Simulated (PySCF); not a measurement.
## Electronic structure of C$_{6}$H$_{14}$OSi (SMILES COC[C@H]1CC[SiH2]C1) in real space

```xyz
22

C     3.4212   -0.1009    0.6577
O     2.0940   -0.5073    0.5658
C     1.3472    0.2310   -0.3562
C    -0.0862   -0.2565   -0.3558
C    -0.7673   -0.1140    1.0112
C    -2.2360   -0.5416    0.8828
Si   -2.7299    0.1224   -0.8268
C    -0.9514    0.4627   -1.4053
H     3.9552   -0.2011   -0.3087
H     3.9220   -0.7380    1.4002
H     3.5116    0.9551    0.9838
H     1.3710    1.3139   -0.1009
H     1.7805    0.1357   -1.3746
H    -0.0589   -1.3347   -0.6024
H    -0.2216   -0.6886    1.7746
H    -0.7118    0.9477    1.3173
H    -2.3155   -1.6419    0.8761
H    -2.8613   -0.1802    1.7126
H    -3.5636    1.3649   -0.7744
H    -3.4556   -0.8807   -1.6681
H    -0.7338    0.1326   -2.4324
H    -0.7646    1.5507   -1.3679
```

Geometry: PBE0-D3(BJ)/def2-SVP.

All numbers below come from PBE0/pcSseg-1, SCF density, gas phase, non-relativistic (PySCF).

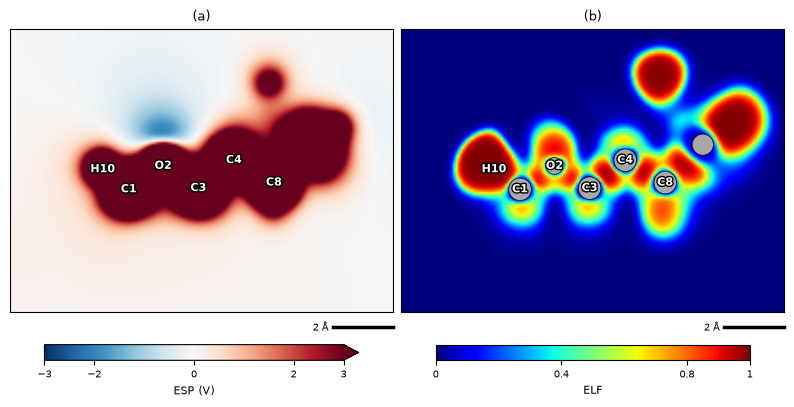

Figure 1. (a) molecular electrostatic potential; (b) ELF on the plane of atoms C1, O2 and C3. Grey discs cover the atomic cores in the ELF map.

Describe what can be read from this map.

Answer.
- Atoms in the plane: C, O and H.
- C–O (1.39 Å): the ELF peaks at about 0.90 between the atoms: a shared but strongly polarised pair.
- C–C (1.51 Å): the ELF peaks at about 0.95 between the atoms (localised, covalent bonding).
- C–H (1.10 Å): the ELF climbs to about 1 towards the hydrogen, as it does in any bond to H: an ordinary covalent bond to hydrogen.
- The ELF also peaks beside O2, away from the bonds: lone-pair regions.
- In this plane, outside the dense part of the molecule, the potential is most negative (−2.0 V) near O2.

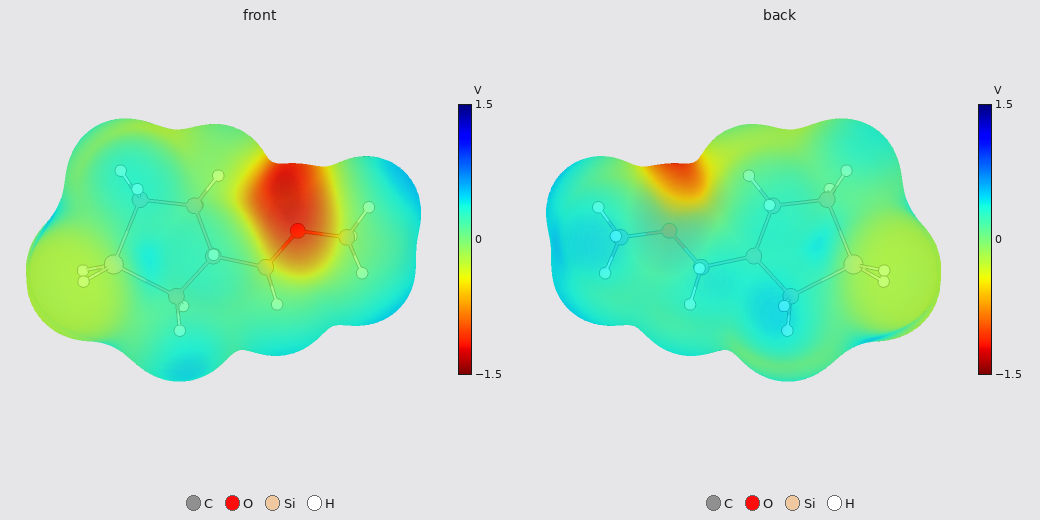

Figure 2. The molecular electrostatic potential painted on the density surface at 0.001 e/bohr³, seen from the front and from behind; the colour scale runs from red (negative) to blue (positive).

Describe the electrostatic potential map.

Answer. The most negative region (about −1.2 V, or −28 kcal/mol for a unit charge) lies over O2, the most positive (about +0.5 V, or +12 kcal/mol for a unit charge) over C1, Si7 and H10. O2 is a likely acceptor of a hydrogen bond.

How polar is the molecule by this calculation?

Answer. Its dipole moment is 1.29 D.

Timing: the PBE0/pcSseg-1 NMR shielding run behind this (22 atoms in its input) needed 96 s of wall time on one thread of Arm Neoverse N1, with a peak memory of 1 GiB. The host was shared, so the time is rough.
